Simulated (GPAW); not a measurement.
# Run report: CuPH3F, property calculation

System: CuPH3F (Cu(PH3)F), SMILES [F][Cu]<-[PH3].
Method: PBE/real-space grid, RKS, scalar-relativistic datasets (GPAW 26.7.0).

The geometry comes from this level: GFN2-xTB.

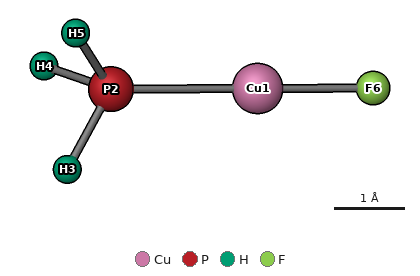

The input geometry (ball-and-stick view, seen at a tilt; atoms are numbered from 1 in the order of the input). Sticks mark near contacts.

Input (run.py)
```python
import numpy as np
from ase.io.zmatrix import parse_zmatrix
from ase.units import Debye
from gpaw import GPAW

# Geometry
zmat = """
Cu
P 1 r2
H 2 r3 1 a3
H 2 r4 3 a4 1 d4
H 2 r5 4 a5 3 d5
F 1 r6 4 a6 2 d6
"""
values = dict(r2=2.167805, r3=1.381579, a3=121.19593, r4=1.380941, a4=95.45131, d4=131.52125, r5=1.381919, a5=95.41439, d5=-96.00025, r6=1.706729, a6=157.66667, d6=179.91516)
atoms = parse_zmatrix(zmat, defs=values)
atoms.center(vacuum=4.5)

# Calculator
dft = GPAW(mode='fd',
           xc='PBE',
           h=0.18,
           symmetry='off',
           maxiter=100,
           occupations={'name': 'fermi-dirac', 'width': 0.01},
           txt='mol.txt')
atoms.calc = dft

energy = atoms.get_potential_energy()
print(f'Energy: {energy:.5f} eV')
forces = atoms.get_forces()
print('Forces (eV/Ang)')
for symbol, f in zip(atoms.symbols, forces):
    print(f'{symbol:2} {f[0]:9.4f} {f[1]:9.4f} {f[2]:9.4f}')
dipole = atoms.get_dipole_moment() / Debye
print(f'Dipole                  {np.linalg.norm(dipole):.3f} D')
homo, lumo = dft.get_homo_lumo()
print(f'HOMO                    {homo:.3f} eV')
print(f'LUMO                    {lumo:.3f} eV')
print(f'Gap                     {lumo - homo:.3f} eV')
```

Command:
```bash
python3 run.py
```

What the program printed
```
Energy: -23.07878 eV
Forces (eV/Ang)
Cu    2.4403   -0.0011   -0.0003
P    -1.6423    0.0123    0.0047
H     0.3091    0.9178    0.0062
H     0.3215   -0.4604   -0.8116
H     0.3078   -0.4586    0.7923
F    -1.6885    0.0839    0.0478
Dipole                  6.614 D
HOMO                    -5.779 eV
LUMO                    -1.631 eV
Gap                     4.149 eV
```

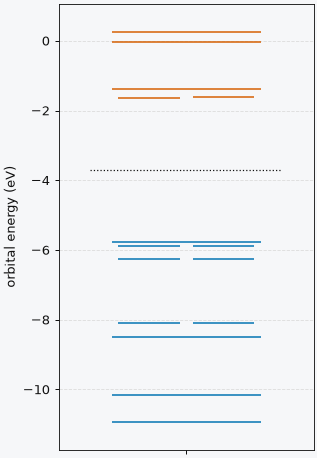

Orbital energies near the frontier; the dotted line parts filled from empty levels, and levels within 0.02 eV of each other stand side by side. Highest filled −5.78 eV, lowest empty −1.63 eV, 4.15 eV apart.

Key numbers

```csv
quantity,value
outcome,converged
energy relative to the program's reference atoms,−23.0788 eV
largest force,2.440 eV/Å
HOMO,−5.78 eV
LUMO,−1.63 eV
dipole moment,6.61 D
hardware,"1 thread of Intel Xeon @ 2.70GHz, 189 GiB of memory available, shared host"
wall time,50 s
peak memory,0.81 GiB
```
